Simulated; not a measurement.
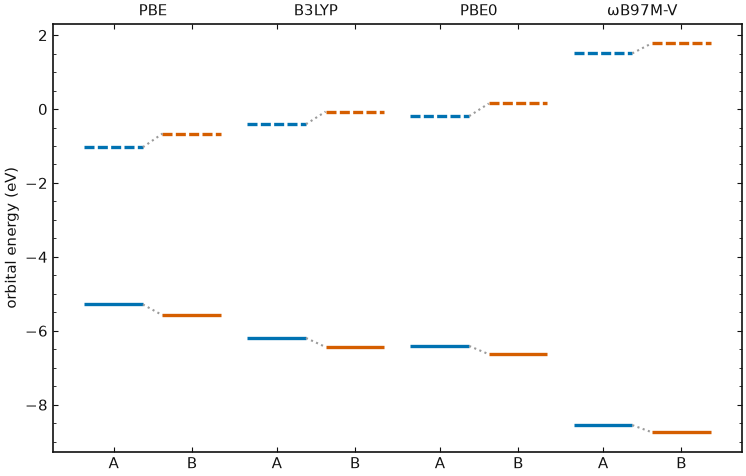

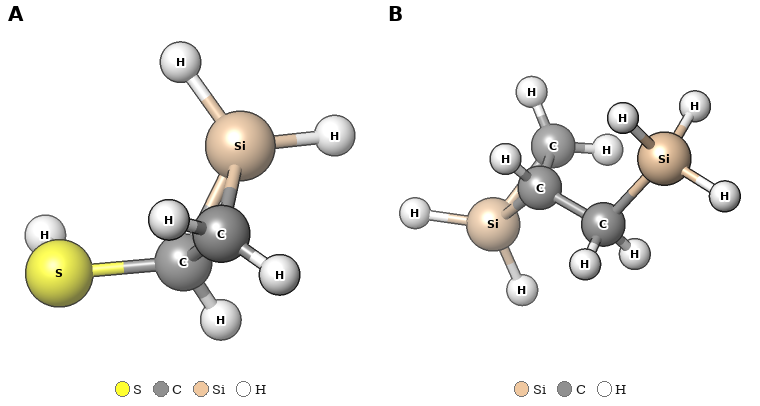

One change: A, C₂H₆SSi (SMILES S[C@@H]1C[SiH2]1), becomes B, C₃H₁₀Si₂ (SMILES [SiH3]C[C@H]1C[SiH2]1). SH on C is replaced by CH₅Si (bound through C). HOMO (solid) and LUMO (dashed) computed in def2-TZVPP at PBE0-D4/def2-TZVP geometries, both minima by their frequencies, gas phase. Empty levels above zero depend strongly on the basis.

### What does the change do to HOMO and LUMO?

PBE: the HOMO falls by 0.29 eV, the LUMO rises by 0.37 eV, and the separation goes from 4.25 to 4.91 eV. B3LYP: the HOMO falls by 0.24 eV, the LUMO rises by 0.34 eV, and the separation goes from 5.78 to 6.37 eV. PBE0: the HOMO falls by 0.22 eV, the LUMO rises by 0.34 eV, and the separation goes from 6.22 to 6.78 eV. ωB97M-V: the HOMO falls by 0.19 eV, the LUMO rises by 0.27 eV, and the separation goes from 10.06 to 10.53 eV.

### Do the functionals agree on the effect?

They agree on the direction for both levels; the HOMO shift lies between −0.29 and −0.19 eV and the LUMO shift between 0.27 and 0.37 eV, while the separations themselves differ by up to 5.8 eV between functionals.

Note: one conformer of each flexible molecule.
